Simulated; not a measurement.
# Monte Carlo simulation of the spins in a free-standing Mn layer

A single flat layer of Mn atoms on a square lattice, 2.85 Å apart. Classical Heisenberg spins (768 of them), simulated by Monte Carlo with exchange couplings computed with PBEsol.

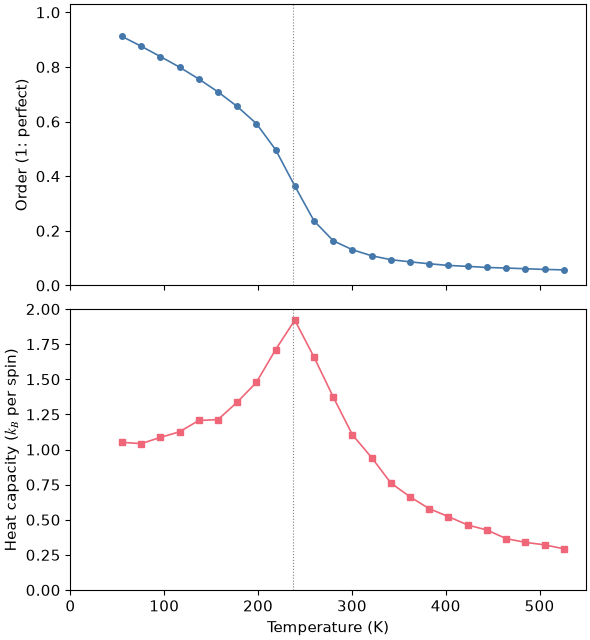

The heat capacity peaks near 237 K, where the antiferromagnetic order breaks down; the grid of temperatures makes this uncertain by some 20 K. Mean-field theory with the same couplings puts the transition at 464 K, about 100 % higher, because it leaves out the fluctuations of neighbouring spins. Couplings and temperature belong to the order that was computed; the real material may order differently. Above the peak a little order remains because the simulated piece of crystal is finite, and the scatter of the points is statistical. Towards low temperature the heat capacity tends to one k_B per spin, not to zero: the spins are classical vectors. An easy axis is included, which keeps the order of thin layers alive above zero temperature.

This is a model lattice, made to study magnetism, not a known crystal.

Run time: 2.9 min on 4 threads of Arm Neoverse V1, shared host (SCF, exchange couplings and bands, from a saved state, PBEsol, spin-polarised, Mn, 2 atoms, k-mesh 8×16×1, cutoff 420 eV). The earlier runs whose files it reads are not counted.
